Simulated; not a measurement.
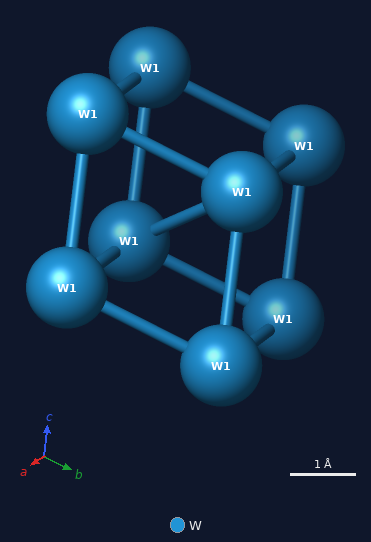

*The structure (ball-and-stick view of the cell of the calculation, seen slightly off an axis; atoms are numbered from 1 in the order of the input).*

## Single-point calculation of W

The run: single-point calculation of W (Im-3m, 1 atom in the cell). Method and program: DFT PBEsol, scalar-relativistic, plane waves, PAW, no spin polarisation.

It belongs to a series of runs on one base structure; here: volume 15.691 Å³/atom. Figures and captions count atoms from 1; the log counts them from 0 in places.

## Input
```yaml
crystal:
  lattice:
    - [-1.5771165191, 1.5771165191, 1.5771165191]
    - [1.5771165191, -1.5771165191, 1.5771165191]
    - [1.5771165191, 1.5771165191, -1.5771165191]
  atoms:
    - { symbol: W, position: [0.0, 0.0, 0.0] }
basis:
  ecutwfc: 600
  ecutrho_ratio: 5
kpoints:
  mp_grid: { grid: [18, 18, 18] }
hamiltonian:
  xc: pbesol
scf:
  occupations: { method: gaussian, width: 0.05 }
output:
  forces: true
  stress: true
  eigenvalues: true
```

Run on 4 threads of an x86-64 CPU, shared host.

## The program's output
```
Engine: dft, x86_64-unknown-linux-gnu
Pseudopotentials: kind: paw
Pseudopotential: W, paw, valence charge 14, recommended cutoff 420 eV (normal), W.paw
Functional definition: PBEsol
  exchange = pbesol_x
  correlation = pbesol_c
Crystal: 1 atoms, lattice volume = 15.691 Å³
Basis set: ecut = 600 eV, 531 PW (Γ), exchange–correlation on 50×50×50 points (8 copies of the dense FFT grid, shifted against one another)
Bands: 11, of which v1, the nominal top of the filled ones, is band 7 counted from 1 (6 counted from 0)
Symmetry: 48 space group operations
Space group: Im-3m (ITA 229), of the structure as read, at distance tolerance 2.5e-5 Å
k-points: 195 of 5832
Non-local potential: W, projectors of the file, l = 0: 3, l = 1: 2, l = 2: 2, l = 3: 1
PAW form: soft (Blöchl's): semilocal exchange-correlation on the pseudo side does not see the compensation charge
PAW frozen core: W, regenerated for the run's functional, and the local potential with it (the file was generated under x = pbe(κ = 0.804, μ = 0.2195149727645171), c = pbe(β = 0.06672455060314922))
PAW one-centre angular grid: W, 590 points (default); XC on 64 Gauss nodes
Initial density: superposition of atomic densities (neutral atoms: chi_scale 0, normalization atom), corrected by the library's trained network
Initial wavefunctions: pseudopotential atomic-orbital guess
Functional: x = pbesol(κ = 0.804, μ = 0.12345679012345678), c = pbesol(β = 0.046)
SCF iter   1: F=—  HF=-10256.562409 eV  |F-HF|=—  |Δ(HF+E_count)|=         —  Δρ=1.89e-3  dr2=9.84e-5  ethr=1.77e-3  ⟨swp⟩=5.2  Hψ=11980  notcnv=0
preconditioner: auto → none  [metal: Δε(μ)=0.015 eV  Ē_g=9.153 eV  σ=0.050 eV  W_gap=0.17  n_scr=0 (ndim 8)  ℏωp=23.0 eV  f_vac=0.000  D(μ)=0.71/eV (n_scr^D=12)]
SCF iter   2: F=—  HF=-10256.562289 eV  |F-HF|=—  |Δ(HF+E_count)|=   1.20e-4  Δρ=9.88e-4  dr2=3.18e-5  ethr=7.03e-7  ⟨swp⟩=2.2  Hψ=4820  notcnv=0
SCF iter   3: F=—  HF=-10256.562330 eV  |F-HF|=—  |Δ(HF+E_count)|=   4.13e-5  Δρ=2.73e-4  dr2=9.60e-6  ethr=2.27e-7  ⟨swp⟩=2.0  Hψ=3240  notcnv=0
SCF iter   4: F=—  HF=-10256.562327 eV  |F-HF|=—  |Δ(HF+E_count)|=   3.85e-6  Δρ=8.50e-5  dr2=9.75e-7  ethr=6.85e-8  ⟨swp⟩=2.9  Hψ=3412  notcnv=0
iter 5 did not close the SCF: its close was put off for the readings that it lacked (scf_convergence_deferred on its scf_iter line)
SCF iter   5: F=-10256.562326 eV  HF=-10256.562326 eV  |F-HF|=2.56e-8  |Δ(HF+E_count)|=   4.66e-7  Δρ=1.63e-5  dr2=3.06e-8  ethr=6.97e-9  ⟨swp⟩=2.0  Hψ=3123  notcnv=0
SCF iter   6: F=-10256.562326 eV  HF=-10256.562326 eV  |F-HF|=5.26e-10  |Δ(HF+E_count)|=   1.36e-8  Δρ=2.28e-6  dr2=6.27e-10  ethr=2.18e-10  ⟨swp⟩=2.4  Hψ=7860  notcnv=0
SCF 1 converged in 6 iterations: F = -10256.562326 eV  dr2 = 6.27e-10
  greatest PAW one-centre occupation: 1.000 electrons in one spin orbital (limit 2), on the W atom at site 0 (counted from 0), in its partial waves of l = 0
SCF converged after 6 iterations
Free energy (F): -10256.562326 eV
Harris-Foulkes:  -10256.562326 eV  (|F-HF|=5.26e-10)
Internal energy: -10256.561433 eV  (E = F + TS)
E sigma→0 (E₀):  -10256.561880 eV
Entropy (-TS):   -0.000893 eV (-0.893 meV/atom)
Fermi energy:    22.700632 eV
--- Per-component energies (eV) ---
  E_band       = -80.009151
  E_kinetic    = 450.758588
  E_local      = -594.072196  (includes V_loc(G=0)·N_el)
  E_nonlocal   = 3.017026
  E_hartree    = 213.172651
  E_xc         = -265.439575
  E_vxc        = -238.917309  (∫ρ·V_xc dr)
  E_paw        = -8436.071206  (= ΣΔE_a)
  E_vpaw       = -127.141247  (= ΣTr[D̂ρ^β])
  E_aug_tail   = -0.000008  (compensation charges beyond the density's cutoff)
  E_ewald      = -1628.148505
  E_core_change = 0.221792  (= ΣΔE_core)
  E_smearing   = -0.000893  (= −TS)
  E_closure    = 0.000000  (closes the sum)
  Σ components = -10256.562326   (vs F -10256.562326, Δ=0.00e0)
--- Forces (eV/Å), atoms counted from 1 ---
  atom   1  W      0.00000000    -0.00000000     0.00000000
  max |Σ_I F_I| component: 2.71e-31 eV/Å
--- Stress (GPa, compression-positive) ---
        0.001203      -0.000000       0.000000
        0.000000       0.001203       0.000000
        0.000000      -0.000000       0.001203
  P = ⅓ Tr σ = 0.0012 GPa (0.012 kbar)
--- Band table (eV; the first three rows and the last of 195) ---
  k-point 0: bands = ["-51.3577", "-14.9316", "-14.9316", "-14.9316", "13.0120", "21.4504", "21.4504", "21.4504", "24.9596", "24.9596", "37.2553"]
  k-point 1: bands = ["-51.3534", "-14.9755", "-14.9452", "-14.9318", "13.1642", "21.3577", "21.4306", "21.5977", "24.8092", "24.9610", "37.3856"]
  k-point 2: bands = ["-51.3412", "-15.1006", "-14.9842", "-14.9325", "13.6035", "21.1016", "21.3431", "22.0347", "24.4882", "24.9725", "37.7142"]
  k-point 194: bands = ["-51.1107", "-15.8688", "-15.8688", "-15.8688", "16.7740", "16.7740", "27.9547", "27.9547", "27.9547", "31.0413", "31.0413"]
```

## Results in brief

```csv
quantity,value
outcome,converged
space group (tolerance 0.01 Å),Im-3m (229)
electrons treated,14
free energy,−10256.5623 eV
Fermi energy,22.701 eV
pressure,0.00 GPa
largest force (length of the vector),under 0.001 eV/Å
peak memory,0.41 GiB
```

## Remarks

Spin–orbit coupling is left out, which matters for W.

The PBEsol single point behind this took 0.48 s (wall time) on 4 threads (processor not recorded). The program was a development build.
